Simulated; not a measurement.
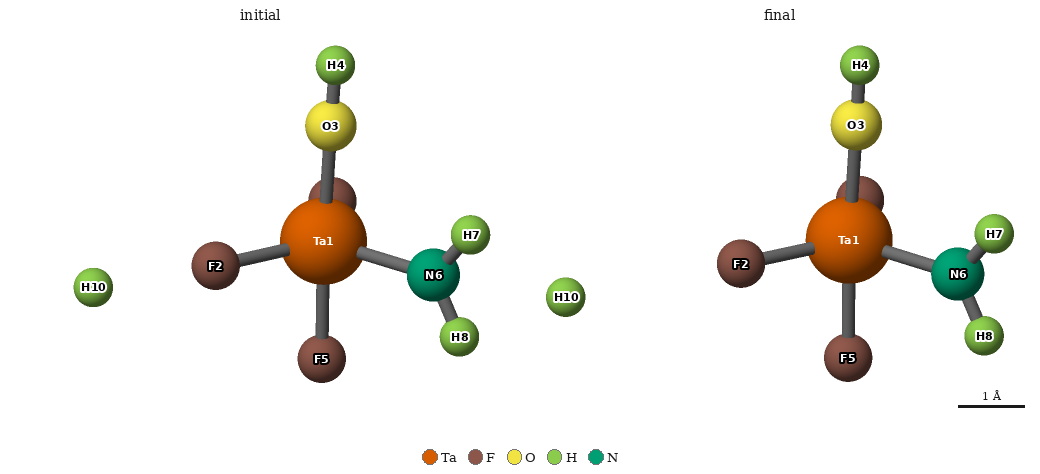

The structure of TaNH4OF3 (multiplicity 2) before (left) and after (right) a relaxation, at one scale.

The picture is a ball-and-stick view, seen face on.

The run was meant to prepare an end point of a later path (reaction) calculation, from a guessed geometry; whether the relaxed structure still is that end point isn't judged here.

Method: UKS PBE/def2-SVP. Settings: collinear spin; force threshold 0.03 eV/Å; at most 50 steps.

Summarise the run.

The largest move after the best rigid fit is that of an H atom, 0.83 Å. By element the largest moves are H 0.83 Å, F 0.13 Å, Ta 0.10 Å, O 0.10 Å, N 0.07 Å. Near-neighbour distances that change, for instance: F–Ta 1.918 → 1.898 Å. Among the angles between lasting bonds that change: Ta–O–H 176.0° → 178.1°. Over 6 geometry steps the energy falls by 1.73 kcal/mol. The largest force component goes from 0.63 to 0.014 eV/Å.

Timing: the PBE/def2-SVP relaxation behind this (10 atoms in its input) took 10 s on 4 threads of AMD EPYC 9R45 (Zen 5), with a peak memory of 0.23 GiB. The host was shared, and the program was a development build.
